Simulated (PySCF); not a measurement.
# C₅H₁₃AsSi₂: geometry relaxation

The run: geometry relaxation of C₅H₁₃AsSi₂. Method and program: PBE0-D3(BJ)/def2-SVP geometry optimisation, gas phase (PySCF 2.14.0).

It belongs to a series of runs on one base structure; here: constitutional isomer.

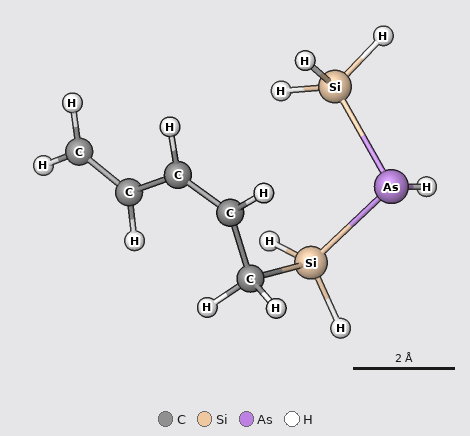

Figure 1. The structure as given in the input (ball-and-stick view, seen at a tilt). Bond lengths as drawn: As–H 1.50 Å, As–Si 2.32 Å, C–C 1.33 to 1.48 Å, C–H 1.08 to 1.09 Å, C–Si 1.92 Å and H–Si 1.47 to 1.48 Å.

### Input file
```
{"job": {"xc": "PBE0", "basis": "def2-SVP", "d3": "d3bj", "grid": 1, "kind": "geom"}, "charge": 0, "multiplicity": 1}
C     -2.888958     1.651453     0.128925
C     -2.171508     0.531857     0.093340
C     -1.132846     0.226482     1.047525
C     -0.353599    -0.860659     1.035516
C     -0.356673    -1.945444     0.028020
Si     0.869337    -1.474676    -1.374108
As     2.846143    -0.807671    -0.357225
Si     2.349415     1.432681     0.010815
H     -2.728300     2.399666     0.888086
H     -3.656172     1.862542    -0.596061
H     -2.353839    -0.194125    -0.687100
H     -0.998363     0.957068     1.835273
H      0.406508    -0.958144     1.806743
H     -1.347407    -2.108149    -0.388317
H     -0.030931    -2.879204     0.487106
H      0.193410    -0.467419    -2.213278
H      1.047984    -2.674263    -2.213207
H      3.498917    -0.532868    -1.684572
H      1.949331     1.621991     1.410450
H      3.558452     2.241569    -0.202702
H      1.290179     1.994255    -0.838036
```

The first line tells a small driver script what to run in PySCF; the rest is the geometry in Å.

Machine: 1 CPU thread, shared host.

Run as:
```bash
OMP_NUM_THREADS=1 python <driver script> task.json out
```

### Output
```
step   0  E = -3011.85150052  max force = 0.019478
step   1  E = -3011.85657233  max force = 0.002776
step   2  E = -3011.85681413  max force = 0.001736
step   3  E = -3011.85670583  max force = 0.002085
step   4  E = -3011.85686234  max force = 0.000761
step   5  E = -3011.85688133  max force = 0.000961
step   6  E = -3011.85688886  max force = 0.000975
step   7  E = -3011.85690095  max force = 0.000427
optimisation converged
```

### Trajectory as extended XYZ (Å, eV, eV/Å), 8 frames, from step=0 to step=7
```
21
Properties=species:S:1:pos:R:3:forces:R:3 step=0 energy=-81956.65381
C    -2.8890    1.6515    0.1289   -0.1574   0.1074  -0.0838
C    -2.1715    0.5319    0.0933    0.2715  -0.1579   0.1612
C    -1.1328    0.2265    1.0475   -0.2286   0.2037  -0.0399
C    -0.3536   -0.8607    1.0355    0.2174  -0.2788   0.0307
C    -0.3567   -1.9454    0.0280    0.4823   0.3161  -0.1554
Si    0.8693   -1.4747   -1.3741   -1.0016  -0.3638   0.4493
As    2.8461   -0.8077   -0.3572    0.4759  -0.4900   0.3167
Si    2.3494    1.4327    0.0108   -0.2284   0.2375   0.0194
H    -2.7283    2.3997    0.8881    0.1295   0.3997   0.4583
H    -3.6562    1.8625   -0.5961   -0.4214   0.0717  -0.4299
H    -2.3538   -0.1941   -0.6871   -0.1343  -0.2965  -0.4006
H    -0.9984    0.9571    1.8353    0.1462   0.2769   0.3554
H     0.4065   -0.9581    1.8067    0.1890   0.0701   0.3104
H    -1.3474   -2.1082   -0.3883   -0.3827  -0.1191  -0.3344
H    -0.0309   -2.8792    0.4871    0.1436  -0.3637   0.0617
H     0.1934   -0.4674   -2.2133   -0.0441   0.4109  -0.1923
H     1.0480   -2.6743   -2.2132    0.3334  -0.3148  -0.2541
H     3.4989   -0.5329   -1.6846    0.2284   0.0833  -0.3207
H     1.9493    1.6220    1.4104   -0.1284  -0.0363   0.4885
H     3.5585    2.2416   -0.2027    0.4891   0.1426  -0.1049
H     1.2902    1.9943   -0.8380   -0.3795   0.1009  -0.3357
21
Properties=species:S:1:pos:R:3:forces:R:3 step=1 energy=-81956.79183
C    -2.8896    1.7600    0.0298   -0.0191   0.0772   0.0190
C    -2.1623    0.6335    0.0085   -0.0411  -0.0652  -0.0803
C    -1.1356    0.3142    0.9813    0.0384   0.0180   0.0388
C    -0.3720   -0.7975    0.9955    0.0196   0.0317  -0.0013
C    -0.3887   -1.9112    0.0034   -0.0411  -0.1427  -0.0474
Si    0.8141   -1.5543   -1.4244    0.1168   0.1031  -0.0308
As    2.9028   -0.9237   -0.4961    0.0129   0.0508  -0.0682
Si    2.3230    1.3472   -0.1112    0.0840  -0.0442   0.0135
H    -2.7334    2.5192    0.8041   -0.0142  -0.0220  -0.0236
H    -3.6578    1.9637   -0.7206    0.0267  -0.0128   0.0118
H    -2.3476   -0.0953   -0.7903    0.0150   0.0303   0.0333
H    -0.9757    1.0541    1.7743   -0.0018  -0.0215  -0.0207
H     0.3716   -0.8840    1.7957    0.0075  -0.0008  -0.0009
H    -1.3903   -2.0753   -0.4306    0.0566   0.0039   0.0162
H    -0.0810   -2.8576    0.4780   -0.0136   0.0200  -0.0178
H     0.2383   -0.4657   -2.2782    0.0001  -0.0586   0.0060
H     1.0770   -2.7631   -2.2722   -0.1219   0.0043   0.0444
H     3.5088   -0.6158   -1.8708   -0.0954  -0.0168   0.1132
H     1.9225    1.4979    1.3203    0.0136   0.0190  -0.0337
H     3.5755    2.1356   -0.3438   -0.0619   0.0301   0.0105
H     1.2334    1.8644   -0.9949    0.0188  -0.0038   0.0178
21
Properties=species:S:1:pos:R:3:forces:R:3 step=2 energy=-81956.79841
C    -2.8601    1.7501   -0.0050   -0.0088   0.0086  -0.0130
C    -2.1374    0.6197   -0.0052   -0.0139   0.0129   0.0156
C    -1.1205    0.3075    0.9822    0.0269   0.0223   0.0224
C    -0.3600   -0.8062    1.0080   -0.0415   0.0189  -0.0349
C    -0.3901   -1.9199    0.0158    0.0158  -0.0893   0.0111
Si    0.7906   -1.5431   -1.4209    0.0766   0.0542   0.0185
As    2.8888   -0.9126   -0.5131   -0.0289   0.0001   0.0077
Si    2.3236    1.3541   -0.0888    0.0121  -0.0327  -0.0048
H    -2.7180    2.5184    0.7617    0.0118  -0.0130   0.0040
H    -3.6135    1.9464   -0.7710   -0.0030  -0.0031  -0.0052
H    -2.3132   -0.1148   -0.7989   -0.0010   0.0108   0.0057
H    -0.9629    1.0539    1.7683    0.0002   0.0054  -0.0073
H     0.3884   -0.8906    1.8042   -0.0164  -0.0077   0.0061
H    -1.3945   -2.0814   -0.4084    0.0052  -0.0043   0.0102
H    -0.0770   -2.8685    0.4804    0.0047   0.0074  -0.0053
H     0.1945   -0.4568   -2.2590    0.0017  -0.0108  -0.0136
H     1.0156   -2.7538   -2.2719   -0.0352  -0.0120  -0.0037
H     3.4518   -0.5874   -1.8923    0.0029   0.0138  -0.0176
H     1.9593    1.4939    1.3515    0.0023   0.0046   0.0070
H     3.5577    2.1604   -0.3434   -0.0080   0.0119  -0.0005
H     1.2100    1.8769   -0.9360   -0.0035   0.0020  -0.0026
21
Properties=species:S:1:pos:R:3:forces:R:3 step=3 energy=-81956.79546
C    -2.8192    1.7956    0.0026    0.0277  -0.0298   0.0105
C    -2.1272    0.6460   -0.0118    0.0221  -0.0267   0.0043
C    -1.1154    0.2956    0.9692   -0.0288  -0.0138  -0.0745
C    -0.3700   -0.8291    0.9903    0.0625  -0.0279   0.0951
C    -0.3742   -1.9599    0.0149   -0.0822   0.1072  -0.0126
Si    0.8085   -1.5702   -1.4166    0.0037   0.0098   0.0346
As    2.8882   -0.8890   -0.5072   -0.0164  -0.0375   0.0278
Si    2.2749    1.3641   -0.0871   -0.0407   0.0041  -0.0002
H    -2.6530    2.5459    0.7814   -0.0015   0.0170   0.0102
H    -3.5663    2.0237   -0.7604   -0.0081  -0.0011  -0.0044
H    -2.3216   -0.0717   -0.8152   -0.0047  -0.0373  -0.0254
H    -0.9426    1.0323    1.7606    0.0125   0.0048   0.0152
H     0.3711   -0.9112    1.7933   -0.0003  -0.0050   0.0323
H    -1.3709   -2.1426   -0.4159   -0.0424  -0.0038  -0.0267
H    -0.0494   -2.8973    0.4923    0.0142   0.0186   0.0194
H     0.1927   -0.5087   -2.2699    0.0005   0.0168  -0.0185
H     1.0372   -2.7912   -2.2499    0.0214  -0.0145  -0.0232
H     3.4328   -0.5537   -1.8882    0.0410   0.0243  -0.0621
H     1.9173    1.5032    1.3545    0.0045  -0.0044   0.0183
H     3.4786    2.2100   -0.3525    0.0254  -0.0041  -0.0098
H     1.1414    1.8543   -0.9266   -0.0103   0.0033  -0.0103
21
Properties=species:S:1:pos:R:3:forces:R:3 step=4 energy=-81956.79972
C    -2.8216    1.7711   -0.0172    0.0101  -0.0082   0.0045
C    -2.1199    0.6276   -0.0132    0.0044   0.0049   0.0059
C    -1.1119    0.2996    0.9786   -0.0058  -0.0059  -0.0377
C    -0.3632   -0.8222    1.0073    0.0213  -0.0135   0.0341
C    -0.3817   -1.9438    0.0222   -0.0196   0.0391  -0.0026
Si    0.7938   -1.5522   -1.4163   -0.0048  -0.0034   0.0279
As    2.8869   -0.8939   -0.5223   -0.0037  -0.0228  -0.0010
Si    2.2897    1.3594   -0.0806   -0.0294   0.0070   0.0016
H    -2.6660    2.5323    0.7536   -0.0054   0.0117   0.0006
H    -3.5664    1.9835   -0.7873   -0.0033  -0.0011   0.0015
H    -2.3029   -0.1025   -0.8088   -0.0028  -0.0124  -0.0030
H    -0.9470    1.0446    1.7643    0.0009   0.0006   0.0035
H     0.3791   -0.9071    1.8093   -0.0113  -0.0084   0.0149
H    -1.3833   -2.1158   -0.4033   -0.0130  -0.0064  -0.0053
H    -0.0602   -2.8871    0.4904    0.0138   0.0067   0.0066
H     0.1797   -0.4789   -2.2571    0.0034   0.0078  -0.0118
H     1.0087   -2.7682   -2.2621    0.0121  -0.0055  -0.0138
H     3.4235   -0.5510   -1.9072    0.0195   0.0151  -0.0246
H     1.9460    1.4894    1.3658    0.0040  -0.0030   0.0091
H     3.4978    2.1982   -0.3510    0.0137  -0.0037  -0.0057
H     1.1517    1.8627   -0.9070   -0.0042   0.0017  -0.0045
21
Properties=species:S:1:pos:R:3:forces:R:3 step=5 energy=-81956.80024
C    -2.8176    1.7668   -0.0276    0.0010  -0.0020  -0.0011
C    -2.1157    0.6233   -0.0140    0.0140  -0.0253  -0.0077
C    -1.1093    0.2976    0.9800    0.0145   0.0494   0.0368
C    -0.3590   -0.8229    1.0177   -0.0306  -0.0010  -0.0386
C    -0.3795   -1.9412    0.0290    0.0156   0.0002   0.0003
Si    0.7890   -1.5468   -1.4159   -0.0092  -0.0074   0.0100
As    2.8895   -0.8915   -0.5397    0.0058  -0.0076  -0.0142
Si    2.2883    1.3565   -0.0755   -0.0128   0.0058   0.0026
H    -2.6670    2.5379    0.7345    0.0095  -0.0090   0.0062
H    -3.5616    1.9700   -0.8010   -0.0028  -0.0002  -0.0017
H    -2.2989   -0.1122   -0.8049   -0.0071  -0.0020  -0.0016
H    -0.9474    1.0457    1.7635   -0.0028   0.0040   0.0086
H     0.3794   -0.9085    1.8232   -0.0150  -0.0018   0.0028
H    -1.3829   -2.1131   -0.3933   -0.0004  -0.0075   0.0040
H    -0.0550   -2.8851    0.4940    0.0100  -0.0004  -0.0026
H     0.1709   -0.4706   -2.2510    0.0031   0.0006  -0.0040
H     1.0002   -2.7593   -2.2690    0.0009  -0.0004  -0.0007
H     3.4145   -0.5361   -1.9278   -0.0002   0.0070   0.0022
H     1.9616    1.4743    1.3762    0.0025  -0.0009   0.0006
H     3.4932    2.1984   -0.3539    0.0029  -0.0024  -0.0019
H     1.1402    1.8630   -0.8863    0.0009   0.0007   0.0002
21
Properties=species:S:1:pos:R:3:forces:R:3 step=6 energy=-81956.80044
C    -2.7967    1.7599   -0.0460   -0.0240   0.0015  -0.0284
C    -2.1000    0.6137   -0.0185   -0.0049   0.0501   0.0289
C    -1.1024    0.2993    0.9876    0.0126  -0.0402  -0.0245
C    -0.3573   -0.8246    1.0292    0.0078   0.0132   0.0079
C    -0.3760   -1.9419    0.0389    0.0208   0.0028  -0.0040
Si    0.7793   -1.5414   -1.4160   -0.0162  -0.0099  -0.0145
As    2.8887   -0.8808   -0.5687    0.0134   0.0068  -0.0189
Si    2.2752    1.3562   -0.0668    0.0035   0.0043   0.0031
H    -2.6456    2.5373    0.7097    0.0063  -0.0132   0.0022
H    -3.5368    1.9589   -0.8243   -0.0018   0.0049  -0.0009
H    -2.2808   -0.1305   -0.8022   -0.0019   0.0124   0.0132
H    -0.9458    1.0507    1.7692   -0.0074  -0.0103  -0.0040
H     0.3743   -0.9140    1.8403   -0.0019  -0.0067   0.0003
H    -1.3811   -2.1186   -0.3783    0.0079  -0.0136   0.0086
H    -0.0435   -2.8842    0.5013    0.0050   0.0001  -0.0048
H     0.1504   -0.4657   -2.2444    0.0032  -0.0045   0.0038
H     0.9852   -2.7506   -2.2761   -0.0064   0.0034   0.0128
H     3.3899   -0.5033   -1.9612   -0.0163  -0.0010   0.0218
H     1.9780    1.4535    1.3931    0.0000   0.0011  -0.0071
H     3.4697    2.2090   -0.3591   -0.0053  -0.0016   0.0014
H     1.1081    1.8633   -0.8499    0.0054   0.0005   0.0032
21
Properties=species:S:1:pos:R:3:forces:R:3 step=7 energy=-81956.80077
C    -2.7861    1.7623   -0.0542    0.0154   0.0033   0.0219
C    -2.0931    0.6140   -0.0209   -0.0144  -0.0030  -0.0161
C    -1.1001    0.2942    0.9882    0.0052  -0.0041  -0.0008
C    -0.3549   -0.8294    1.0341   -0.0062   0.0082  -0.0075
C    -0.3689   -1.9481    0.0452    0.0195   0.0074  -0.0044
Si    0.7752   -1.5422   -1.4167   -0.0153  -0.0086  -0.0169
As    2.8879   -0.8704   -0.5871    0.0088   0.0059  -0.0102
Si    2.2656    1.3592   -0.0631    0.0053   0.0010   0.0010
H    -2.6307    2.5358    0.7045   -0.0148   0.0122  -0.0067
H    -3.5223    1.9662   -0.8351    0.0064  -0.0032   0.0061
H    -2.2743   -0.1298   -0.8047    0.0015  -0.0002   0.0050
H    -0.9467    1.0442    1.7717   -0.0027  -0.0033  -0.0003
H     0.3726   -0.9179    1.8489   -0.0038  -0.0037   0.0001
H    -1.3742   -2.1334   -0.3677    0.0039  -0.0106   0.0088
H    -0.0272   -2.8872    0.5073    0.0047  -0.0015  -0.0041
H     0.1353   -0.4711   -2.2424    0.0031  -0.0018   0.0040
H     0.9793   -2.7516   -2.2768   -0.0022   0.0016   0.0105
H     3.3707   -0.4795   -1.9817   -0.0119  -0.0003   0.0124
H     1.9864    1.4452    1.4010   -0.0028   0.0006  -0.0051
H     3.4516    2.2206   -0.3639   -0.0035  -0.0013   0.0013
H     1.0867    1.8651   -0.8286    0.0037   0.0014   0.0011
```

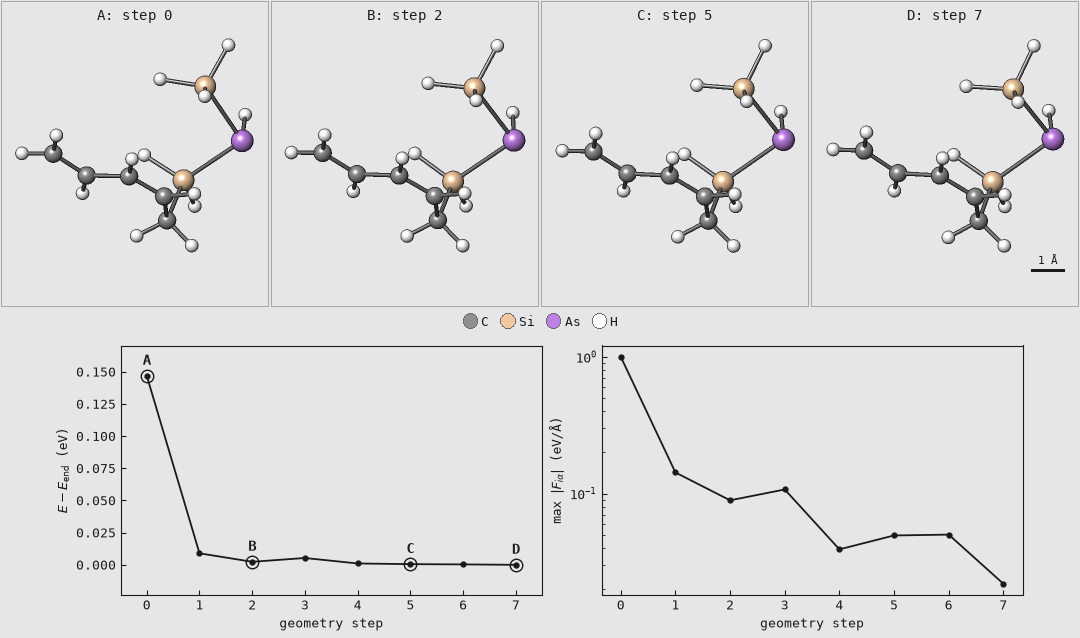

Figure 2. Frames of the relaxation (ball-and-stick view, seen at a tilt) above the curves, on which the letters mark them (steps are counted from 0).

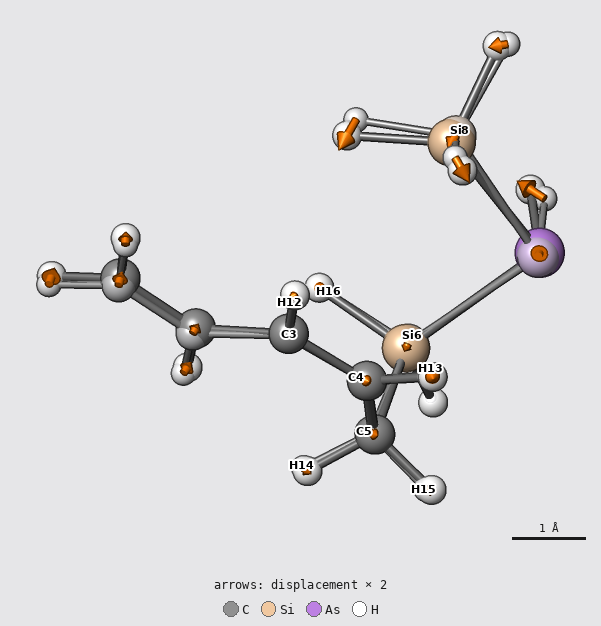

Figure 3. Start (faint) and end (solid) with the displacements as orange arrows, magnified 2 times (ball-and-stick view, seen at a tilt). The two geometries are laid on each other by the best rigid fit. The largest move after the best rigid fit is that of H21, 0.28 Å. By element the largest moves are H 0.28 Å, As 0.16 Å, C 0.13 Å, Si 0.12 Å. Among the contacts that change: As7–Si8 2.324 → 2.373 Å, Si8–H19 1.468 → 1.493 Å, Si6–H17 1.475 → 1.498 Å, As7–H18 1.504 → 1.527 Å. Among the angles that change: As7–Si6–H16 116.3° → 111.8°, As7–Si6–H17 112.3° → 108.0°, C5–Si6–H17 107.1° → 110.6°. After 7 geometry steps the energy has fallen by 0.147 eV. The largest force component goes from 1 to 0.022 eV/Å. (Atoms are counted from 1 in the order of the input.)

### Results in brief

```json
{"quantity": "outcome", "value": "converged"}
{"quantity": "total energy", "value": "−3011.856901 hartree"}
{"quantity": "dipole moment", "value": "0.99 D"}
{"quantity": "point group", "value": "C1"}
{"quantity": "wall time", "value": "3.1 min"}
{"quantity": "peak memory", "value": "0.85 GiB"}
```

Hardware: one thread of Arm Neoverse V1. The machine was shared with other jobs.
